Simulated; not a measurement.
## Geometry relaxation, with input and output: CH5AlO (charge −1)

The run: geometry relaxation of CH5AlO, charge −1, multiplicity 2. Method and program: PBE0/def2-SVP, UKS.

The geometry comes from this level: PBE0-D4/def2-TZVP. Figures and captions count atoms from 1; the log counts them from 0 in places.

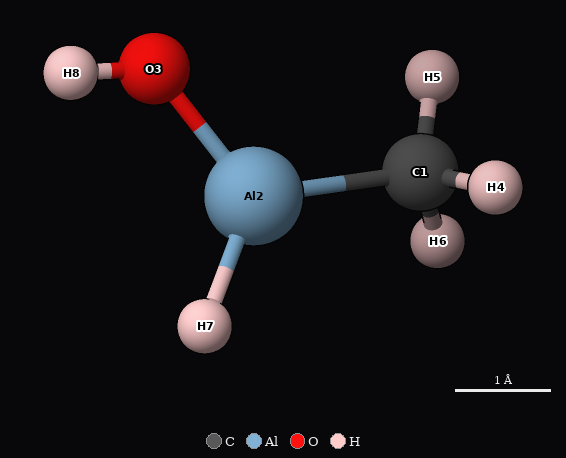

The input geometry (ball-and-stick view, seen at a tilt; atoms are numbered from 1 in the order of the input). Sticks mark near contacts. Bond lengths as drawn: Al–C 1.94 Å, Al–H 1.59 Å, Al–O 1.70 Å, C–H 1.09 Å and H–O 0.96 Å.

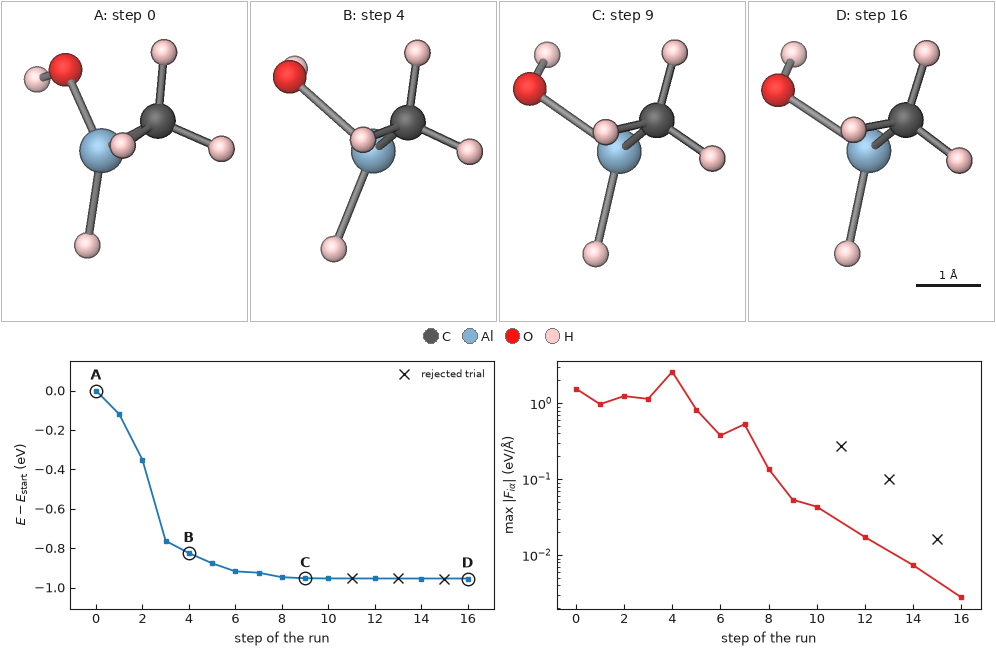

Frames of the relaxation (ball-and-stick view, seen at a tilt) above the curves, on which the letters mark them (the first geometry is step 0 here and step 1 in the log).

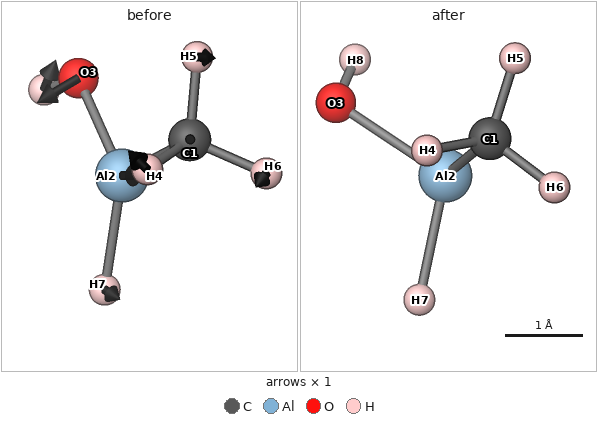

Before (left) and after (right) the relaxation, at one scale (ball-and-stick view, seen at a tilt). The black arrows give the displacements, at true length. The atom that moves furthest after the best rigid fit is O3 (0.65 Å). Largest moves by element: O 0.65 Å, H 0.49 Å, Al 0.44 Å, C 0.09 Å. Distances before and after: Al2–O3 1.701 → 1.794 Å, C1–Al2 1.941 → 2.028 Å, Al2–H7 1.589 → 1.658 Å, C1–H4 1.095 → 1.109 Å. Among the angles that change: C1–Al2–H7 124.2° → 107.7°, Al2–O3–H8 122.5° → 109.1°, O3–Al2–H7 118.3° → 110.6°. After 16 geometry steps the energy has fallen by 0.954 eV. Largest force component: 1.6 eV/Å at the start, 0.0028 eV/Å at the end. The line search rejected the trial steps at points 11, 13, 15 (counted from 0) and went back. (Atoms are counted from 1 in the order of the input.)

These pictures come from the run below.

The input:
```yaml
basis:
  gaussian:
    orbitals: def2-SVP
crystal:
  periodic: [false, false, false]
  atoms:
    - {symbol: C, position_ang: [-0.777900, 0.982200, -0.070900]}
    - {symbol: Al, position_ang: [0.579700, -0.394200, -0.239900]}
    - {symbol: O, position_ang: [0.544600, -1.676400, 0.876800]}
    - {symbol: H, position_ang: [-0.325100, 1.954500, 0.149300]}
    - {symbol: H, position_ang: [-1.491400, 0.755400, 0.724300]}
    - {symbol: H, position_ang: [-1.335700, 1.105000, -1.004800]}
    - {symbol: H, position_ang: [1.716800, -0.394500, -1.350200]}
    - {symbol: H, position_ang: [1.181200, -2.389100, 0.859500]}
total_charge: -1
magnetization:
  spin_polarized: true
  initial_magnetization: 1
hamiltonian:
  xc: pbe0
relax: {}
```

Launch command:
```bash
dft run job.yaml --threads 1 --pin off --max-ram 3480MiB --events-out events.jsonl --progress --plain --runs-dir runs
```

What the program printed:
```
The last accepted step is kept in runs//last_step.txt (removed where the run ends without a failure and the disk answers)
Functional definition: PBE0
  name "PBE0"
  parameter a = 0.25
  parameter kappa = 0.804
  parameter beta = 0.06672455060314922
  exchange = (1 - a)*pbe_x(kappa = kappa, mu = beta*pi^2/3) + a*exact_x
  correlation = pbe_c(beta = beta)
742 factors; integrals over basis functions are off by at most 4.0e-4 eV
mean field evaluation 1: about -9748.9163 eV, gradient 2.2e1 eV
mean field evaluation 2: about -9747.9304 eV, gradient 2.7e1 eV
mean field evaluation 4: about -9751.2608 eV, gradient 1.1e0 eV
mean field evaluation 8: about -9751.2804 eV, gradient 1.6e-2 eV
mean field evaluation 16: about -9751.2804 eV, gradient 3.1e-5 eV
mean field -9751.28040245 eV, -358.3529451348 hartree, gradient 3.1e-5 eV, S^2 0.754745; 2 other end points of the search recorded, 0 dependent functions left out
the calculation of the forces begins
reference -9751.28043156 eV, -358.3529462045 hartree; 17, 16 occupied and 54, 55 virtual orbitals, 742 factors
relax step   1: F+E_penalty+E_count = -9751.28040245 eV  Δ(F+E_penalty+E_count) = +0.000e0 eV  max|allowed force component| = 1.561e0 eV/Å  Δτ_max = 0.0000 Å  (39 SCF iters, accepted)
these checks for a lower state are left out or cut short: starts, cluster_reference, orbital_swaps, neighbouring_geometries, increment
742 factors; integrals over basis functions are off by at most 4.2e-4 eV
mean field -9751.39967777 eV, -358.3573284220 hartree, gradient 2.3e-5 eV, S^2 0.755016; 0 other end points of the search recorded, 0 dependent functions left out
[... from here on the field's lines of each further geometry are left out, up to the last ...]
relax step   2: F+E_penalty+E_count = -9751.39967777 eV  Δ(F+E_penalty+E_count) = -1.193e-1 eV  max|allowed force component| = 9.724e-1 eV/Å  Δτ_max = 0.0674 Å  (34 SCF iters, accepted)
relax step   3: F+E_penalty+E_count = -9751.63159468 eV  Δ(F+E_penalty+E_count) = -2.319e-1 eV  max|allowed force component| = 1.244e0 eV/Å  Δτ_max = 0.1445 Å  (36 SCF iters, accepted)
relax step   4: F+E_penalty+E_count = -9752.04341161 eV  Δ(F+E_penalty+E_count) = -4.118e-1 eV  max|allowed force component| = 1.143e0 eV/Å  Δτ_max = 0.2000 Å  (33 SCF iters, accepted)
relax step   5: F+E_penalty+E_count = -9752.10540678 eV  Δ(F+E_penalty+E_count) = -6.200e-2 eV  max|allowed force component| = 2.601e0 eV/Å  Δτ_max = 0.1941 Å  (31 SCF iters, accepted)
relax step   6: F+E_penalty+E_count = -9752.15724938 eV  Δ(F+E_penalty+E_count) = -5.184e-2 eV  max|allowed force component| = 8.241e-1 eV/Å  Δτ_max = 0.2000 Å  (30 SCF iters, accepted)
relax step   7: F+E_penalty+E_count = -9752.19830620 eV  Δ(F+E_penalty+E_count) = -4.106e-2 eV  max|allowed force component| = 3.763e-1 eV/Å  Δτ_max = 0.2000 Å  (31 SCF iters, accepted)
relax step   8: F+E_penalty+E_count = -9752.20499164 eV  Δ(F+E_penalty+E_count) = -6.685e-3 eV  max|allowed force component| = 5.296e-1 eV/Å  Δτ_max = 0.2000 Å  (30 SCF iters, accepted)
relax step   9: F+E_penalty+E_count = -9752.22782779 eV  Δ(F+E_penalty+E_count) = -2.284e-2 eV  max|allowed force component| = 1.364e-1 eV/Å  Δτ_max = 0.1142 Å  (29 SCF iters, accepted)
relax step  10: F+E_penalty+E_count = -9752.23330069 eV  Δ(F+E_penalty+E_count) = -5.473e-3 eV  max|allowed force component| = 5.360e-2 eV/Å  Δτ_max = 0.0377 Å  (27 SCF iters, accepted)
relax step  11: F+E_penalty+E_count = -9752.23406106 eV  Δ(F+E_penalty+E_count) = -7.604e-4 eV  max|allowed force component| = 4.337e-2 eV/Å  Δτ_max = 0.0233 Å  (26 SCF iters, accepted)
relax step  12: F+E_penalty+E_count = -9752.23361857 eV  Δ(F+E_penalty+E_count) = +4.425e-4 eV  max|allowed force component| = 2.710e-1 eV/Å  Δτ_max = 0.0292 Å  (26 SCF iters, rejected (line search))
relax step  13: F+E_penalty+E_count = -9752.23436607 eV  Δ(F+E_penalty+E_count) = -3.050e-4 eV  max|allowed force component| = 1.727e-2 eV/Å  Δτ_max = 0.0143 Å  (26 SCF iters, accepted)
relax step  14: F+E_penalty+E_count = -9752.23380867 eV  Δ(F+E_penalty+E_count) = +5.574e-4 eV  max|allowed force component| = 9.933e-2 eV/Å  Δτ_max = 0.0264 Å  (27 SCF iters, rejected (line search))
relax step  15: F+E_penalty+E_count = -9752.23448753 eV  Δ(F+E_penalty+E_count) = -1.215e-4 eV  max|allowed force component| = 7.368e-3 eV/Å  Δτ_max = 0.0129 Å  (26 SCF iters, accepted)
relax step  16: F+E_penalty+E_count = -9752.23447109 eV  Δ(F+E_penalty+E_count) = +1.645e-5 eV  max|allowed force component| = 1.631e-2 eV/Å  Δτ_max = 0.0139 Å  (24 SCF iters, rejected (line search))
the calculation of the forces begins
reference -9752.23455044 eV, -358.3880094267 hartree; 17, 16 occupied and 54, 55 virtual orbitals, 742 factors
relax step  17: F+E_penalty+E_count = -9752.23451990 eV  Δ(F+E_penalty+E_count) = -3.237e-5 eV  max|allowed force component| = 2.775e-3 eV/Å  Δτ_max = 0.0068 Å  (24 SCF iters, accepted)
742 factors; integrals over basis functions are off by at most 4.3e-4 eV
mean field evaluation 128: about -9752.1844 eV, gradient 2.8e0 eV
mean field -9752.23451990 eV, -358.3880083044 hartree, gradient 1.9e-5 eV, S^2 0.750804; 1 other end points of the search recorded, 0 dependent functions left out
the calculation of the forces begins
reference -9752.23455044 eV, -358.3880094267 hartree; 17, 16 occupied and 54, 55 virtual orbitals, 742 factors
Total energy: -9752.23455044 eV, -358.3880094267 hartree
Atom 0 at    -0.782316     0.885727    -0.092701 Å, force    -0.001265    -0.000724     0.000447 eV/Å
Atom 1 at     0.419000    -0.696552    -0.499278 Å, force     0.000326     0.002147    -0.001678 eV/Å
Atom 2 at     1.111792    -1.413246     0.992749 Å, force     0.001392    -0.002401     0.001469 eV/Å
Atom 3 at    -0.235569     1.672034     0.465902 Å, force     0.000181    -0.000972     0.000513 eV/Å
Atom 4 at    -1.669009     0.616766     0.510293 Å, force    -0.000779     0.000783    -0.000265 eV/Å
Atom 5 at    -1.151452     1.352247    -1.025771 Å, force     0.000575    -0.000344     0.000209 eV/Å
Atom 6 at     1.625450    -0.168790    -1.506249 Å, force    -0.000031    -0.001264    -0.000093 eV/Å
Atom 7 at     0.774305    -2.305286     1.099155 Å, force    -0.000398     0.002775    -0.000602 eV/Å
Dipole moment:    -0.282223     0.024772     0.451242 e Å
```

Trajectory as extended XYZ (Å, eV, eV/Å), 17 frames, from step=1 to step=17:
```
8
Properties=species:S:1:pos:R:3:forces:R:3 step=1 energy=-9751.28040
C    -0.7779    0.9822   -0.0709   -0.2293   0.5662  -0.1398
Al    0.5797   -0.3942   -0.2399    0.6842   0.5219  -1.1914
O     0.5446   -1.6764    0.8768   -0.2021  -1.5608   1.5319
H    -0.3251    1.9545    0.1493   -0.0114   0.3326   0.1468
H    -1.4914    0.7554    0.7243   -0.2704  -0.0788   0.2774
H    -1.3357    1.1050   -1.0048   -0.2880   0.0641  -0.1957
H     1.7168   -0.3945   -1.3502    0.3022   0.0481  -0.3252
H     1.1812   -2.3891    0.8595    0.0148   0.1066  -0.1040
8
Properties=species:S:1:pos:R:3:forces:R:3 step=2 energy=-9751.39968
C    -0.7759    1.0003   -0.0826   -0.1095   0.3250  -0.0064
Al    0.6081   -0.4127   -0.2661    0.2738   0.3451  -0.9647
O     0.5416   -1.6920    0.9029   -0.1887  -0.7506   0.9724
H    -0.3622    1.9912    0.1701   -0.0188   0.0831   0.0531
H    -1.4793    0.7337    0.7221   -0.0747  -0.0534   0.0898
H    -1.3737    1.1376   -0.9988   -0.0577  -0.0077  -0.0334
H     1.7648   -0.4034   -1.3966    0.0883   0.0232   0.0194
H     1.1688   -2.4119    0.8932    0.0872   0.0353  -0.1302
8
Properties=species:S:1:pos:R:3:forces:R:3 step=3 energy=-9751.63160
C    -0.7789    1.0178   -0.1038    0.2048   0.3383   0.4162
Al    0.5785   -0.4841   -0.3881   -1.2441  -1.1450  -0.9167
O     0.5786   -1.6499    0.9896    0.3423   0.6585   0.2577
H    -0.3851    2.0007    0.2530   -0.0993  -0.1367  -0.0596
H    -1.4771    0.6663    0.6921    0.1937   0.0366  -0.2269
H    -1.4126    1.2389   -0.9929    0.3423  -0.1995   0.1939
H     1.8360   -0.4306   -1.4460    0.2771   0.3953   0.5670
H     1.1526   -2.4161    0.9403   -0.0168   0.0524  -0.2316
8
Properties=species:S:1:pos:R:3:forces:R:3 step=4 energy=-9752.04341
C    -0.7751    1.0005   -0.1166   -0.0108   0.2461   0.2524
Al    0.4621   -0.5998   -0.5024   -0.4978  -0.8692   0.4002
O     0.7047   -1.5351    1.0759    0.5389  -0.2974  -0.6988
H    -0.3437    1.9458    0.3142   -0.0615  -0.4241  -0.1984
H    -1.5018    0.6272    0.6480    0.2171   0.1209  -0.2813
H    -1.3885    1.3105   -0.9998    0.3177  -0.1939   0.2865
H     1.8311   -0.3802   -1.4194    0.0394   0.2750   0.2922
H     1.1033   -2.4260    0.9443   -0.5430   1.1426  -0.0529
8
Properties=species:S:1:pos:R:3:forces:R:3 step=5 energy=-9752.10541
C    -0.7665    0.9449   -0.1121   -0.2139   0.2076   0.0077
Al    0.3713   -0.6727   -0.5187    0.5058  -0.1501   0.6020
O     0.8611   -1.4200    1.0750    0.0351  -2.4863  -0.7940
H    -0.2521    1.8504    0.2879    0.0092  -0.2906  -0.0863
H    -1.5203    0.6436    0.6430    0.0207   0.0723  -0.0433
H    -1.3353    1.2735   -1.0053    0.0342   0.0110   0.0545
H     1.7620   -0.2538   -1.3347   -0.1133   0.0351  -0.1532
H     0.9721   -2.4230    0.9089   -0.2777   2.6009   0.4127
8
Properties=species:S:1:pos:R:3:forces:R:3 step=6 energy=-9752.15725
C    -0.7738    0.8947   -0.1528   -0.2163   0.0856   0.0313
Al    0.4756   -0.6608   -0.5478   -0.8241  -0.2312   0.0423
O     0.8822   -1.4333    0.9993    0.1121  -0.1333   0.3733
H    -0.1457    1.7477    0.1857   -0.2041  -0.0008  -0.0075
H    -1.4453    0.6200    0.6840    0.1298   0.0151   0.1084
H    -1.4648    1.2693   -0.9403    0.3664  -0.0830  -0.0414
H     1.7677   -0.1065   -1.2817    0.6574   0.2852  -0.3992
H     0.7963   -2.3882    0.9977   -0.0212   0.0623  -0.1072
8
Properties=species:S:1:pos:R:3:forces:R:3 step=7 energy=-9752.19831
C    -0.7604    0.8727   -0.0845    0.1825   0.0219  -0.1311
Al    0.4687   -0.6767   -0.5337    0.0911   0.3763   0.0547
O     1.0123   -1.4064    1.0036    0.1198  -0.1361   0.0066
H    -0.2221    1.7640    0.2984    0.0473  -0.0785  -0.0354
H    -1.4965    0.5902    0.6861   -0.1432  -0.0308  -0.0361
H    -1.2951    1.1853   -0.9957   -0.2148   0.1340  -0.0235
H     1.7592   -0.1029   -1.4237   -0.0940  -0.0661   0.0029
H     0.6262   -2.2832    0.9935    0.0112  -0.2207   0.1619
8
Properties=species:S:1:pos:R:3:forces:R:3 step=8 energy=-9752.20499
C    -0.7803    0.8970   -0.1220   -0.1183   0.2197   0.0661
Al    0.4586   -0.6418   -0.4921   -0.1594  -0.5296  -0.2333
O     0.9765   -1.4287    1.0367    0.0750   0.0309   0.0710
H    -0.2091    1.7256    0.3397   -0.0450   0.1036   0.0722
H    -1.5633    0.5997    0.6019    0.0386   0.0280  -0.0134
H    -1.3052    1.3264   -1.0013    0.1632  -0.1471   0.0515
H     1.7165   -0.1613   -1.4572    0.0482   0.0779   0.1133
H     0.7986   -2.3741    1.0383   -0.0024   0.2166  -0.1273
8
Properties=species:S:1:pos:R:3:forces:R:3 step=9 energy=-9752.22783
C    -0.7647    0.8809   -0.0951   -0.1090   0.0459  -0.0352
Al    0.4363   -0.6867   -0.5110   -0.0643   0.0106   0.0877
O     1.0636   -1.4022    1.0089    0.0418  -0.0644  -0.0174
H    -0.2213    1.7007    0.4170    0.0058  -0.0413   0.0112
H    -1.6053    0.5820    0.5601   -0.0028   0.0756  -0.0454
H    -1.1938    1.3112   -1.0210   -0.0326  -0.0048   0.0505
H     1.6440   -0.1416   -1.4836    0.1364   0.0002  -0.0829
H     0.7333   -2.3014    1.0688    0.0247  -0.0219   0.0315
8
Properties=species:S:1:pos:R:3:forces:R:3 step=10 energy=-9752.23330
C    -0.7780    0.8866   -0.0949   -0.0393   0.0536  -0.0137
Al    0.4296   -0.6844   -0.5015    0.0237  -0.0519   0.0243
O     1.0884   -1.4133    1.0022   -0.0074   0.0047  -0.0313
H    -0.2295    1.6964    0.4280   -0.0079  -0.0155   0.0051
H    -1.6333    0.6041    0.5478    0.0125   0.0286  -0.0313
H    -1.1922    1.3279   -1.0227    0.0019  -0.0199   0.0405
H     1.6550   -0.1650   -1.4862    0.0091   0.0164  -0.0143
H     0.7521   -2.3094    1.0715    0.0076  -0.0159   0.0207
8
Properties=species:S:1:pos:R:3:forces:R:3 step=11 energy=-9752.23406
C    -0.7814    0.8869   -0.0956   -0.0118   0.0272   0.0078
Al    0.4248   -0.6904   -0.4996    0.0152  -0.0230   0.0150
O     1.0983   -1.4147    0.9995   -0.0324  -0.0425  -0.0185
H    -0.2299    1.6866    0.4397   -0.0107  -0.0114  -0.0010
H    -1.6490    0.6138    0.5335    0.0082   0.0082  -0.0095
H    -1.1808    1.3391   -1.0237    0.0098  -0.0114   0.0084
H     1.6453   -0.1665   -1.4901   -0.0004   0.0096  -0.0102
H     0.7649   -2.3120    1.0804    0.0221   0.0434   0.0079
8
Properties=species:S:1:pos:R:3:forces:R:3 step=12 energy=-9752.23362 accepted=F
C    -0.7842    0.8864   -0.0953   -0.0010   0.0004   0.0250
Al    0.4194   -0.6979   -0.4974   -0.0036   0.0076   0.0092
O     1.1078   -1.4172    0.9970    0.0770   0.2710  -0.0508
H    -0.2312    1.6730    0.4580   -0.0164  -0.0093  -0.0097
H    -1.6687    0.6229    0.5141    0.0176  -0.0057   0.0017
H    -1.1612    1.3525   -1.0255    0.0211  -0.0065  -0.0069
H     1.6293   -0.1677   -1.4990   -0.0017  -0.0017  -0.0007
H     0.7809   -2.3091    1.0922   -0.0930  -0.2559   0.0322
8
Properties=species:S:1:pos:R:3:forces:R:3 step=13 energy=-9752.23437
C    -0.7821    0.8865   -0.0945   -0.0037   0.0057   0.0102
Al    0.4227   -0.6942   -0.4989    0.0009  -0.0004   0.0120
O     1.1034   -1.4152    0.9979   -0.0098   0.0007  -0.0173
H    -0.2315    1.6805    0.4498   -0.0073  -0.0074  -0.0040
H    -1.6586    0.6178    0.5239    0.0075   0.0006  -0.0046
H    -1.1685    1.3438   -1.0252    0.0083  -0.0029   0.0001
H     1.6361   -0.1653   -1.4966   -0.0001   0.0009  -0.0026
H     0.7708   -2.3111    1.0877    0.0042   0.0028   0.0061
8
Properties=species:S:1:pos:R:3:forces:R:3 step=14 energy=-9752.23381 accepted=F
C    -0.7828    0.8880   -0.0902    0.0541  -0.0511  -0.0716
Al    0.4188   -0.6939   -0.4962   -0.0499   0.0128  -0.0993
O     1.1103   -1.4124    0.9884    0.0493  -0.0437   0.0985
H    -0.2385    1.6712    0.4707    0.0232   0.0508   0.0398
H    -1.6695    0.6131    0.5056   -0.0628   0.0011   0.0359
H    -1.1438    1.3529   -1.0268   -0.0155   0.0074   0.0013
H     1.6213   -0.1711   -1.5111    0.0029   0.0029   0.0103
H     0.7766   -2.3048    1.1037   -0.0013   0.0198  -0.0150
8
Properties=species:S:1:pos:R:3:forces:R:3 step=15 energy=-9752.23449
C    -0.7825    0.8862   -0.0930    0.0009  -0.0033  -0.0027
Al    0.4193   -0.6960   -0.4992    0.0031   0.0074  -0.0001
O     1.1082   -1.4138    0.9939    0.0012  -0.0024   0.0025
H    -0.2341    1.6753    0.4601   -0.0001  -0.0009   0.0009
H    -1.6659    0.6180    0.5153   -0.0011   0.0006  -0.0015
H    -1.1567    1.3487   -1.0261    0.0002   0.0007   0.0016
H     1.6292   -0.1676   -1.5019   -0.0033  -0.0008  -0.0023
H     0.7747   -2.3079    1.0949   -0.0009  -0.0012   0.0017
8
Properties=species:S:1:pos:R:3:forces:R:3 step=16 energy=-9752.23447 accepted=F
C    -0.7829    0.8860   -0.0918    0.0043   0.0019   0.0002
Al    0.4196   -0.6955   -0.4981   -0.0137  -0.0163  -0.0118
O     1.1146   -1.4132    0.9923    0.0071   0.0028   0.0056
H    -0.2381    1.6697    0.4723   -0.0032   0.0018   0.0005
H    -1.6738    0.6167    0.5051    0.0060   0.0000  -0.0024
H    -1.1457    1.3557   -1.0259    0.0016  -0.0015   0.0037
H     1.6224   -0.1721   -1.5123   -0.0009   0.0025   0.0110
H     0.7760   -2.3044    1.1025   -0.0013   0.0087  -0.0069
8
Properties=species:S:1:pos:R:3:forces:R:3 step=17 energy=-9752.23452
C    -0.7823    0.8857   -0.0927   -0.0013  -0.0007   0.0004
Al    0.4190   -0.6966   -0.4993    0.0003   0.0021  -0.0017
O     1.1118   -1.4132    0.9927    0.0014  -0.0024   0.0015
H    -0.2356    1.6720    0.4659    0.0002  -0.0010   0.0005
H    -1.6690    0.6168    0.5103   -0.0008   0.0008  -0.0003
H    -1.1515    1.3522   -1.0258    0.0006  -0.0003   0.0002
H     1.6255   -0.1688   -1.5062    0.0000  -0.0013  -0.0001
H     0.7743   -2.3053    1.0992   -0.0004   0.0028  -0.0006
```

Key numbers:

- outcome: converged
- total energy: −358.388009 hartree
- basis functions: 71
- largest force: 0.003 eV/Å
- ⟨S²⟩: 0.751
- SCF solution under orbital rotations: stable
- hardware: 1 thread of Arm Neoverse V1, 24 GiB of memory available, shared host
- wall time: 60 s
- peak memory: 0.16 GiB
